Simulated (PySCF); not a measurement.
# BH₂: excited-state calculation

BH₂, multiplicity 2, SMILES [BH2], computed with ADC(2)/cc-pVTZ-F12, UHF (PySCF 2.14.0).

The geometry comes from this level: GFN2-xTB.

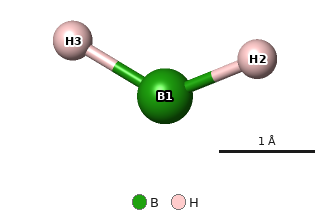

Fig. 1: The structure as given in the input (ball-and-stick view, seen at a tilt; atoms are numbered from 1 in the order of the input). Bond lengths as drawn: B–H 1.16 Å.

**The input (calc.py)**
```python
# [BH2]
from pyscf import gto, adc

mol = gto.M(
    atom='''
B    0.262840  -0.166230   0.128640
H    0.280020   0.985320   0.260980
H   -0.542860  -0.819090  -0.389630
''',
    basis='cc-pvtz-f12',
    max_memory=1860,
    spin=1,
    verbose=4,
)

myscf = mol.UHF()
myscf.init_guess = '1e'
myscf.max_cycle = 77
myscf.kernel()
if not myscf.converged:
    myscf = myscf.newton().run(myscf.mo_coeff, myscf.mo_occ)

myadc = adc.ADC(myscf, frozen=(1, 1))
myadc.method = 'adc(2)'

myadc.method_type = 'ee'
e, vec, osc, x = myadc.kernel(nroots=8)

roots = e * 27.211386
print('root  energy (eV)  strength')
for i, (w, f) in enumerate(zip(roots, osc), 1):
    print('%3d %10.4f %10.5f' % (i, w, f))
```

Hardware: 1 thread of Arm Neoverse V1, 24 GiB of memory available, shared host.

Run as:
```bash
OMP_NUM_THREADS=1 python calc.py
```

**Log**
```
PySCF version 2.14.0

[INPUT] num. atoms = 3
[INPUT] num. electrons = 7
[INPUT] charge = 0
[INPUT] spin (= nelec alpha-beta = 2S) = 1
[INPUT] symmetry False subgroup None
[INPUT] Mole.unit = angstrom
[INPUT] Symbol           X                Y                Z      unit          X                Y                Z       unit  Magmom
[INPUT]  1 B      0.262840000000  -0.166230000000   0.128640000000 AA    0.496695614581  -0.314129173686   0.243094368664 Bohr   0.0
[INPUT]  2 H      0.280020000000   0.985320000000   0.260980000000 AA    0.529161109401   1.861984945056   0.493180723989 Bohr   0.0
[INPUT]  3 H     -0.542860000000  -0.819090000000  -0.389630000000 AA   -1.025856723981  -1.547855771370  -0.736293989914 Bohr   0.0

nuclear repulsion = 4.81824384906663
number of shells = 10
number of NR pGTOs = 103
number of NR cGTOs = 89
basis = cc-pvtz-f12
ecp = {}

******** <class 'pyscf.scf.uhf.UHF'> ********
method = UHF
initial guess = 1e
damping factor = 0
level_shift factor = 0
DIIS = <class 'pyscf.scf.diis.CDIIS'>
diis_start_cycle = 1
diis_space = 8
diis_damp = 0
SCF conv_tol = 1e-09
SCF conv_tol_grad = None
SCF max_cycles = 77
direct_scf = True
direct_scf_tol = 1e-13
number electrons alpha = 4  beta = 3
Set gradient conv threshold to 3.16228e-05
Initial guess from hcore.
  alpha nocc = 4  HOMO = -3.99429621212889  LUMO = -3.9157473453945
  beta  nocc = 3  HOMO = -4.11948141212733  LUMO = -3.99429621212889

WARN: HOMO -3.99429621212889 >= LUMO -3.99429621212889

init E= -20.169867480774
  alpha nocc = 4  HOMO = 0.0463786733830151  LUMO = 0.047766637120679
  beta  nocc = 3  HOMO = 0.00201503690173421  LUMO = 0.0465699428729596

WARN: HOMO 0.0463786733830151 >= LUMO 0.0465699428729596

cycle= 1 E= -24.1125661605302  delta_E= -3.94  |g|= 1.17  |ddm|= 4.81
  alpha nocc = 4  HOMO = -0.681732554672449  LUMO = -0.640544950488069
  beta  nocc = 3  HOMO = -1.03046733904794  LUMO = -0.674644722940645
  HOMO = -0.681732554672  LUMO = -0.674644722941  gap/eV = 0.19287
cycle= 2 E= -25.5925781380874  delta_E= -1.48  |g|= 0.512  |ddm|= 3.53
  alpha nocc = 4  HOMO = -0.329541253922971  LUMO = 0.00671609699786028
  beta  nocc = 3  HOMO = -0.546958066555389  LUMO = 0.0026837101708831
  HOMO = -0.329541253923  LUMO = 0.00268371017088  gap/eV = 9.04030
cycle= 3 E= -25.7545123051445  delta_E= -0.162  |g|= 0.0808  |ddm|= 0.401
  alpha nocc = 4  HOMO = -0.347546904192571  LUMO = 0.0397765974950662
  beta  nocc = 3  HOMO = -0.499419398154355  LUMO = 0.0351089034474429
  HOMO = -0.347546904193  LUMO = 0.0351089034474  gap/eV = 10.41259
cycle= 4 E= -25.7608808869039  delta_E= -0.00637  |g|= 0.0182  |ddm|= 0.168
  alpha nocc = 4  HOMO = -0.35043918332523  LUMO = 0.0380295019950785
  beta  nocc = 3  HOMO = -0.515447850866929  LUMO = 0.031868682477482
  HOMO = -0.350439183325  LUMO = 0.0318686824775  gap/eV = 10.40313
cycle= 5 E= -25.7613478908584  delta_E= -0.000467  |g|= 0.00658  |ddm|= 0.0424
  alpha nocc = 4  HOMO = -0.348955158032828  LUMO = 0.0381645076075789
  beta  nocc = 3  HOMO = -0.519014371660143  LUMO = 0.0315046276848544
  HOMO = -0.348955158033  LUMO = 0.0315046276849  gap/eV = 10.35284
cycle= 6 E= -25.7614395304571  delta_E= -9.16e-05  |g|= 0.00122  |ddm|= 0.0229
  alpha nocc = 4  HOMO = -0.348211133287025  LUMO = 0.0381863939447987
  beta  nocc = 3  HOMO = -0.51921169078742  LUMO = 0.0314950319704489
  HOMO = -0.348211133287  LUMO = 0.0314950319704  gap/eV = 10.33233
cycle= 7 E= -25.7614428440532  delta_E= -3.31e-06  |g|= 0.000408  |ddm|= 0.00543
  alpha nocc = 4  HOMO = -0.348216562760653  LUMO = 0.0381826549453052
  beta  nocc = 3  HOMO = -0.519379743497099  LUMO = 0.0314844055637853
  HOMO = -0.348216562761  LUMO = 0.0314844055638  gap/eV = 10.33219
cycle= 8 E= -25.7614432107083  delta_E= -3.67e-07  |g|= 0.000124  |ddm|= 0.00137
  alpha nocc = 4  HOMO = -0.348175327391436  LUMO = 0.0381793025152316
  beta  nocc = 3  HOMO = -0.519377026192261  LUMO = 0.0314766801407458
  HOMO = -0.348175327391  LUMO = 0.0314766801407  gap/eV = 10.33086
cycle= 9 E= -25.761443242328  delta_E= -3.16e-08  |g|= 3.01e-05  |ddm|= 0.00039
  alpha nocc = 4  HOMO = -0.348186490735463  LUMO = 0.0381804792785416
  beta  nocc = 3  HOMO = -0.519369104661633  LUMO = 0.0314780315164604
  HOMO = -0.348186490735  LUMO = 0.0314780315165  gap/eV = 10.33120
cycle= 10 E= -25.7614432443778  delta_E= -2.05e-09  |g|= 6.61e-06  |ddm|= 9.16e-05
  alpha nocc = 4  HOMO = -0.348185941039068  LUMO = 0.0381801716384993
  beta  nocc = 3  HOMO = -0.519370155536896  LUMO = 0.0314776361114406
  HOMO = -0.348185941039  LUMO = 0.0314776361114  gap/eV = 10.33117
cycle= 11 E= -25.7614432444792  delta_E= -1.01e-10  |g|= 1.38e-06  |ddm|= 3.53e-05
  alpha nocc = 4  HOMO = -0.348186102453139  LUMO = 0.0381801816080832
  beta  nocc = 3  HOMO = -0.519369908732402  LUMO = 0.0314777125752103
  HOMO = -0.348186102453  LUMO = 0.0314777125752  gap/eV = 10.33118
```

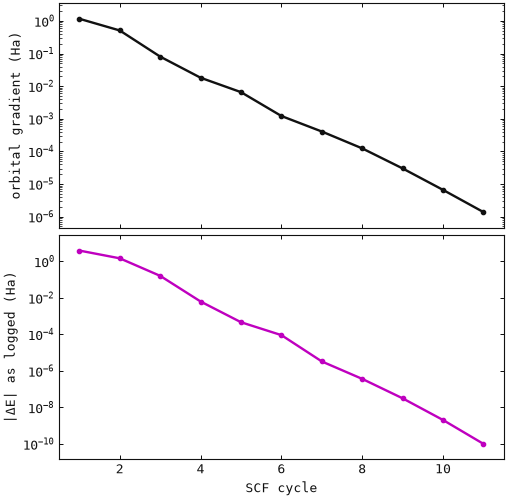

Fig. 2: Convergence of the self-consistent field: orbital gradient and size of the energy change against the SCF cycle. The residual falls at every step.

```
Extra cycle  E= -25.7614432444822  delta_E= -3.03e-12  |g|= 7.17e-07  |ddm|= 5.93e-06
converged SCF energy = -25.7614432444822  <S^2> = 0.75374587  2S+1 = 2.0037424

******** <class 'pyscf.adc.uadc.UADC'> ********
******** ADC Orbital Information ********
Number of Frozen Occupied Alpha Orbitals: 1
Number of Frozen Occupied Beta Orbitals: 1
Number of Frozen Virtual Alpha Orbitals: 0
Number of Frozen Virtual Beta Orbitals: 0
Number of Active Occupied Alpha Orbitals: 3
Number of Active Occupied Beta Orbitals: 2
Number of Active Virtual Alpha Orbitals: 85
Number of Active Virtual Beta Orbitals: 86
*****************************************
Reference correlation energy (doubles): -0.08441677
MP2 correlation energy of reference state (a.u.) = -0.08441677

******** <class 'pyscf.adc.uadc_ee.UADCEE'> ********
max_space = 200
max_cycle = 50
conv_tol = 1e-08
tol_residual = 1e-05

*************************************************************
                   ADC calculation summary
*************************************************************
adc(2) root 0  |  Energy (Eh) =   0.0480296419  |  Energy (eV) =   1.30695313  |  Osc. strength = 0.00318258  |  conv = True
adc(2) root 1  |  Energy (Eh) =   0.2205384587  |  Energy (eV) =   6.00115713  |  Osc. strength = 0.07120477  |  conv = True
adc(2) root 2  |  Energy (Eh) =   0.2220467852  |  Energy (eV) =   6.04220079  |  Osc. strength = 0.00000000  |  conv = True
adc(2) root 3  |  Energy (Eh) =   0.2501139373  |  Energy (eV) =   6.80594690  |  Osc. strength = 0.00116244  |  conv = True
adc(2) root 4  |  Energy (Eh) =   0.2516938350  |  Energy (eV) =   6.84893810  |  Osc. strength = 0.00000000  |  conv = True
adc(2) root 5  |  Energy (Eh) =   0.2556409880  |  Energy (eV) =   6.95634561  |  Osc. strength = 0.00161694  |  conv = True
adc(2) root 6  |  Energy (Eh) =   0.2598167917  |  Energy (eV) =   7.06997501  |  Osc. strength = 0.00213549  |  conv = True
adc(2) root 7  |  Energy (Eh) =   0.2614792445  |  Energy (eV) =   7.11521266  |  Osc. strength = 0.00150512  |  conv = True
root  energy (eV)  strength
  1     1.3070    0.00318
  2     6.0012    0.07120
  3     6.0422    0.00000
  4     6.8059    0.00116
  5     6.8489    0.00000
  6     6.9563    0.00162
  7     7.0700    0.00214
  8     7.1152    0.00151
```

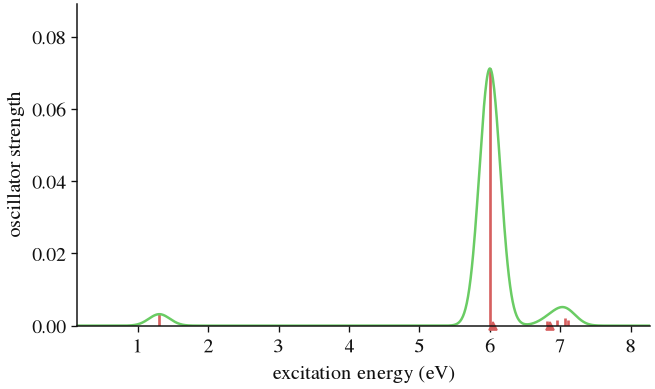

Fig. 3: Computed excitations as sticks (degenerate states added up, dark ones marked on the axis), with a Gaussian envelope of 0.35 eV full width at half maximum, scaled to the tallest. Of the 8 states the lowest lies at 1.31 eV (f = 0.003); the strongest line is at 6.00 eV, or 207 nm (f = 0.071).

**Results in brief**

| quantity | value |
| --- | --- |
| outcome | converged |
| SCF energy | −25.761443 hartree |
| correlation energy | −0.084417 hartree |
| basis functions | 89 |
| ⟨S²⟩ | 0.754 |
| lowest excitation | 1.31 eV |
| wall time | 23 s |
| peak memory | 1.2 GiB |

Settings noted for this run: tied set to false; guess set to 1e (from minao); max_iter set to 77. Also noted for this run: the logged alpha LUMO, the gap or both are in doubt.
